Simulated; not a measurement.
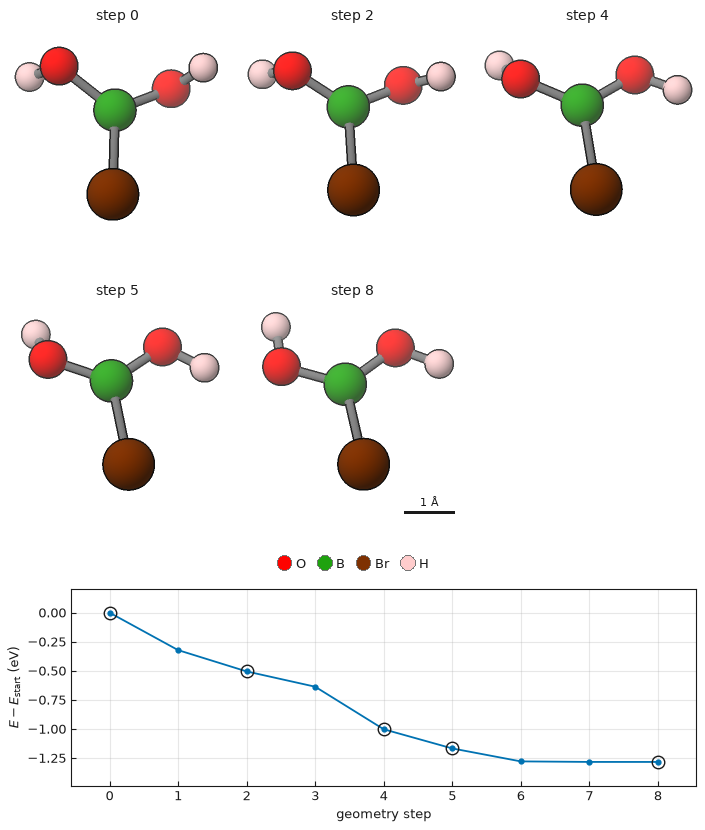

Frames of a relaxation of BH₂O₂Br, marked on the history of the run. A ball-and-stick model, seen at a tilt.

The run prepares an end point of a later path (hydrogen shift) calculation, from a guessed geometry.

Computed with RKS BHLYP/def2-SVPD. (no spin polarisation; force threshold 0.02 eV/Å; at most 50 steps)

Question: What happens along the run?

Answer: Over 8 geometry steps the energy falls by 1.284 eV. The largest force component goes from 3 to 0.015 eV/Å. An O atom moves most after the best rigid fit: 0.63 Å. Largest moves by element: O 0.63 Å, H 0.55 Å, Br 0.36 Å, B 0.10 Å. Among the contacts that change: B–O 1.432 → 1.338 Å, H–O 0.999 → 0.952 Å, B–Br 1.923 → 1.941 Å. Bond angles that change, for instance: B–O–H 107.0° → 116.0°, B–O–H 105.5° → 113.9°, O–B–O 118.3° → 121.4°. Groups turn about B–O by about 90°, B–O by about 85°. The run took 12 s on 2 threads of AMD EPYC 9R45 96-Core Processor (Zen 5), with other jobs on the host, peak memory 0.31 GiB. From step 0 to 2: an H atom moves most (0.19 Å), energy −0.505 eV. From step 2 to 4: an H atom moves most (0.30 Å), energy −0.497 eV. From step 4 to 5: an H atom moves most (0.16 Å), energy −0.165 eV. From step 5 to 8: an H atom moves most (0.22 Å), energy −0.116 eV.

| step | E − E(0), eV | largest force component, eV/Å |
| --- | --- | --- |
| 0 | 0.0000 | 2.9538 |
| 1 | -0.3222 | 1.7139 |
| 2 | -0.5054 | 0.8836 |
| 3 | -0.6368 | 2.5233 |
| 4 | -1.0028 | 0.4942 |
| 5 | -1.1674 | 0.6679 |
| 6 | -1.2789 | 0.2319 |
| 7 | -1.2835 | 0.0687 |
| 8 | -1.2836 | 0.0146 |
